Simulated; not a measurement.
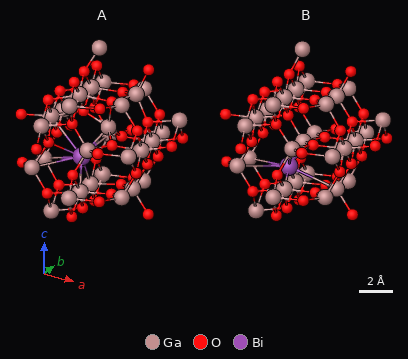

Two geometries of a defect cell of composition Ga48O71Bi (cell charge +1), drawn at one scale. One is the start of a relaxation, the other its converged end. A ball-and-stick model of the atoms within 5.8 Å of the atom that moves most (axes of the cell of the calculation (origin shifted)), seen slightly off an axis.

These are results of DFT, PBEsol, PAW, plane waves, not measurements. Settings: plane-wave cutoff 420 eV; k-point mesh 1 × 1 × 1; mesh shifted by (0.25, 0.25, 0.25); collinear spin; atoms relaxed in a fixed cell; force threshold 0.03 eV/Å; at most 80 steps.

Q: Which geometry has the lower energy?

A: Structure A is the relaxed one. After 13 geometry steps the energy has fallen by 17.310 eV per cell of the calculation. Largest force component: 29 eV/Å at the start, 0.022 eV/Å at the end. A Ga atom moves most: 1.18 Å roughly along [2 −1 3]. Largest moves by element: Ga 1.18 Å, Bi 0.65 Å, O 0.34 Å. The cell doesn't change. Among the contacts that change: Ga–O 3.477 → 2.172 Å, Bi–Ga 1.836 → 2.596 Å, Bi–Ga 1.959 → 2.646 Å, Bi–Ga 1.917 → 2.548 Å. New bonds form, among them: Ga–O (3.48 → 2.17 Å). Bond angles that change, for instance: O–Ga–Bi 119.3° → 77.1°, O–Ga–Bi 108.3° → 78.6°, Ga–O–Ga 114.5° → 139.8°. The program noted that the starting moments weren't kept. Cost: 28 s on 1 × NVIDIA GB200 with 8 threads of Arm Neoverse-V2, peak memory 2.4 GiB.

Limits of the set-up: the cell is charged, on a uniform background, and energies carry no finite-size correction.
